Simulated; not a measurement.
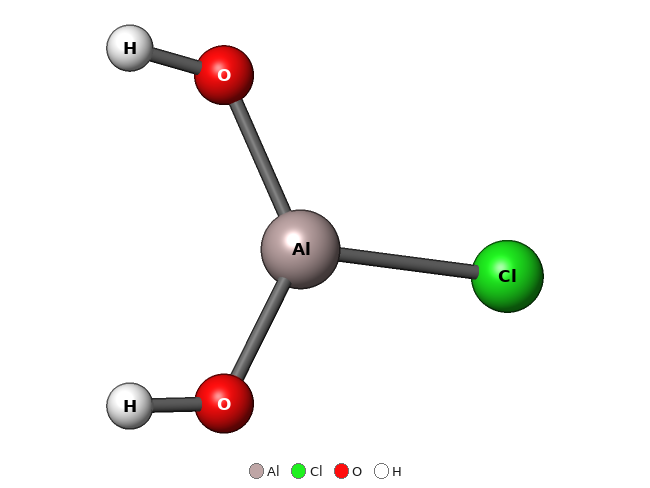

Harmonic vibrations computed with RKS PBE0-D4/def2-TZVP at a stationary point of the same level.

> Minimum or transition state?

A minimum: no imaginary frequency, and the lowest mode lies at 187 cm⁻¹.

> List the wavenumbers.

12 modes: 187, 226, 261, 261, 335, 505, 564, 625, 853, 943, 3974, 3978 cm⁻¹.

Timing: the PBE0-D4/def2-TZVP vibrational analysis behind this (6 atoms in its input) needed 76 s (wall time) on 4 threads of Intel Xeon at 2.5 GHz. The host was shared, so the time is rough. The program was a development build.
